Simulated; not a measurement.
# Electron bands of MoTeS

A single layer of MoTeS with a hexagonal cell, 3.5 Å from its lowest to its highest nuclei; a = 3.321 Å in the plane. These bands were computed with PBE (a plane-wave cutoff of 420 eV and 6 × 6 × 1 k-points). Dots are the computed points. Zero is the top of the valence band.

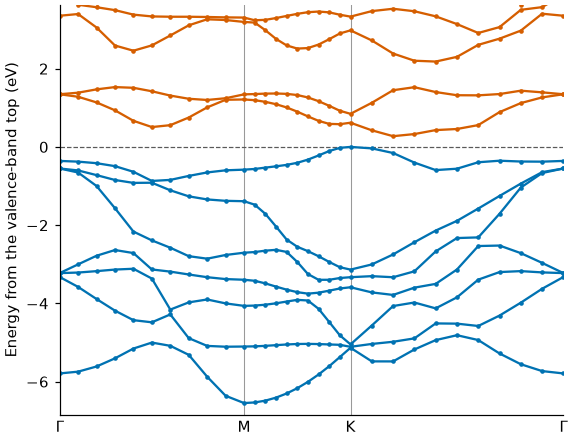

## Read from the plot

1. Where on the path does the valence band peak?
2. Where is the bottom of the conduction band?
3. Is the gap on this path direct, and how large is it?

## Answers

1. At K.
2. Between K and Γ (about 20 % of the way from K).
3. Indirect, 0.27 eV; the smallest vertical gap is 0.43 eV.

Spin–orbit coupling is left out.

Cost of the run (SCF and bands, PBE, TeMoS, 3 atoms, k-mesh 6×6×1, cutoff 420 eV): 4.2 s of wall time on 4 threads of Arm Neoverse V1, shared host.
